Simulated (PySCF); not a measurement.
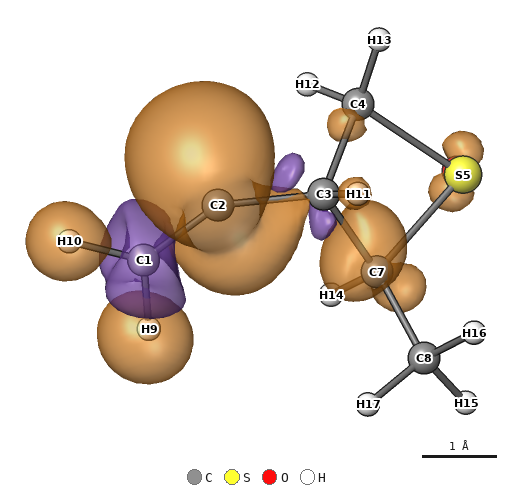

Figure 1: C₆H₉OS (doublet). Isosurfaces of the spin density (α minus β) at +0.015 (orange) and −0.015 e/Å³ (purple), seen at a tilt.

Geometry: GFN2-xTB.

Level of theory: PySCF, UKS B3LYP, pcH-1 on C H O S, non-relativistic, mean-field spin-orbit, GIAO.

```xyz
17

C     1.8083    0.1171   -1.8891
C     1.5770   -0.3771   -0.7168
C     0.6319   -0.4043    0.3777
C    -0.0388   -1.7585    0.6375
S    -1.6499   -0.9383    1.0901
O    -2.7139   -1.4539    0.2347
C    -0.6925    0.3832    0.1682
C    -0.7597    1.7778    0.7354
H     1.1522    0.8245   -2.4019
H     2.6969   -0.1375   -2.4486
H     1.1159   -0.0447    1.2920
H    -0.1825   -2.3387   -0.2701
H     0.3945   -2.3726    1.4212
H    -1.0152    0.3440   -0.8721
H    -1.7628    2.1841    0.6215
H    -0.5066    1.7733    1.7942
H    -0.0618    2.4337    0.2163
```

Q: Which atoms carry the spin?

A: The unpaired spin (1 electron) lies mostly on C2 (about 0.7), in electrons by Hirshfeld's partition.

Cost: the PySCF run behind this (17 atoms in its input) took 1.7 min (wall time) on one thread of Arm Neoverse V2, with a peak memory of 0.97 GiB. The host was shared, so the time is rough.
